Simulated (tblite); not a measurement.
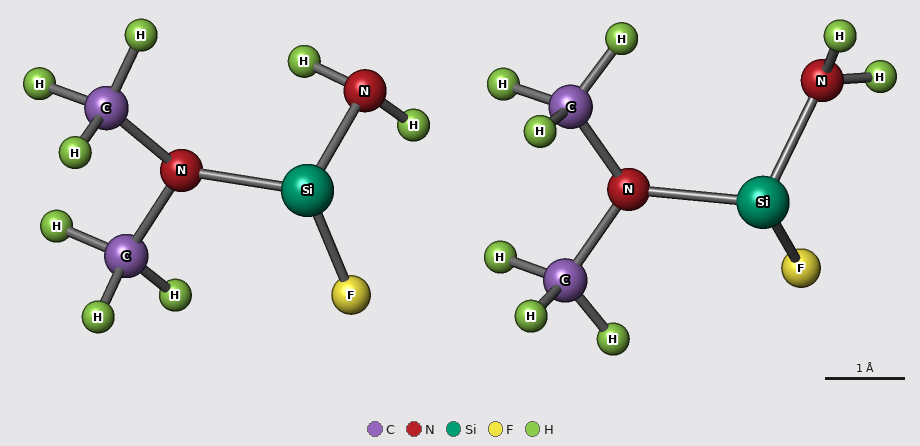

Two geometries of C₂H₈FN₂Si (multiplicity 2), drawn at one scale. One is the start of a relaxation, the other its converged end. A ball-and-stick model, seen at a tilt.

All numbers below come from GFN2-xTB geometry optimisation, gas phase (tblite 0.8.0). 

Which geometry has the lower energy?

Answer. The right one is the relaxed one. The energy falls by 64.6 kJ/mol in 129 geometry steps. The atom that moves furthest after the best rigid fit is an H atom (1.81 Å). Largest moves by element: H 1.81 Å, F 1.14 Å, Si 0.52 Å, C 0.46 Å, N 0.33 Å. Some distances before and after: N–Si 1.689 → 1.729 Å, F–Si 1.609 → 1.634 Å, C–N 1.457 → 1.439 Å, H–N 1.019 → 1.005 Å. Among the angles between lasting bonds that change: Si–N–H 102.7° → 120.1°, N–Si–N 96.5° → 108.9°, Si–N–H 106.4° → 116.5°. Among other motions, groups turn about N–Si by about 40°.

Timing: the GFN2-xTB geometry optimisation behind this (14 atoms in its input) took 0.72 s on one thread of Arm Neoverse V1, with a peak memory of 0.18 GiB. The host was shared, so the time is rough.
